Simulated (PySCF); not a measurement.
```yaml
atoms:
  - { symbol: C, position_ang: [-0.8563, 0.7526, 0.3752] }
  - { symbol: C, position_ang: [0.1996, -0.1902, 0.3507] }
  - { symbol: N, position_ang: [-0.2382, -1.4105, 0.2252] }
  - { symbol: O, position_ang: [-1.6063, -1.3089, 0.1616] }
  - { symbol: C, position_ang: [-1.9551, -0.0259, 0.2514] }
  - { symbol: H, position_ang: [-0.8038, 1.8236, 0.4683] }
  - { symbol: H, position_ang: [1.2641, -0.0204, 0.4211] }
  - { symbol: H, position_ang: [-3.0126, 0.1829, 0.2131] }
```

Geometry: PBE0-D3(BJ)/def2-TZVP.

Computed with PBE0/aug-cc-pVTZ, SCF density, gas phase (PySCF 2.14.0).

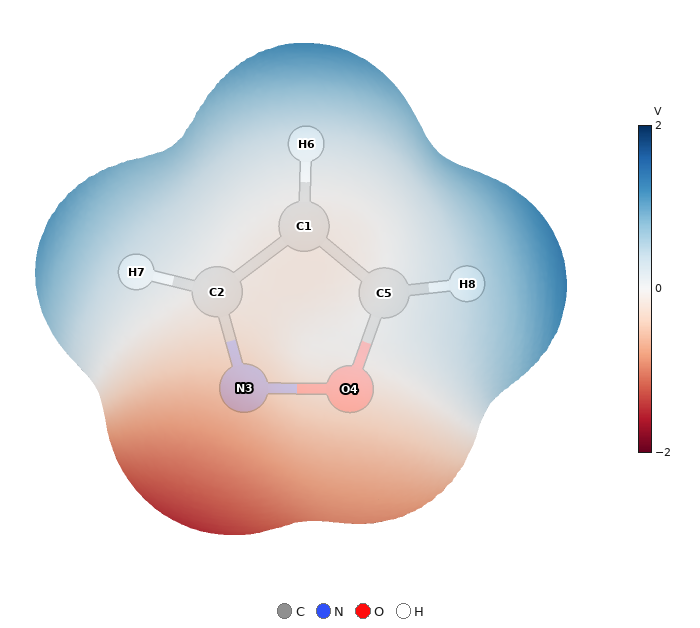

C3H3NO (Isoxazole). The molecular electrostatic potential painted on the density surface at 0.001 e/bohr³, seen across its widest extent; red is negative and blue positive.

Q: Where is the surface potential most negative and most positive?

A: The most negative region (about −1.5 V, or −35 kcal/mol for a unit charge) lies over N3, the most positive (about +1.3 V, or +30 kcal/mol for a unit charge) over H8. N3 is a likely acceptor of a hydrogen bond.

Q: How polar is the molecule by this calculation?

A: Its dipole moment is 2.95 D.

Timing: the TDDFT PBE0/aug-cc-pVTZ run behind this (8 atoms in its input) took 38 s on one thread of Arm Neoverse V2, with a peak memory of 0.99 GiB. The host was shared with other jobs, which can slow a run.
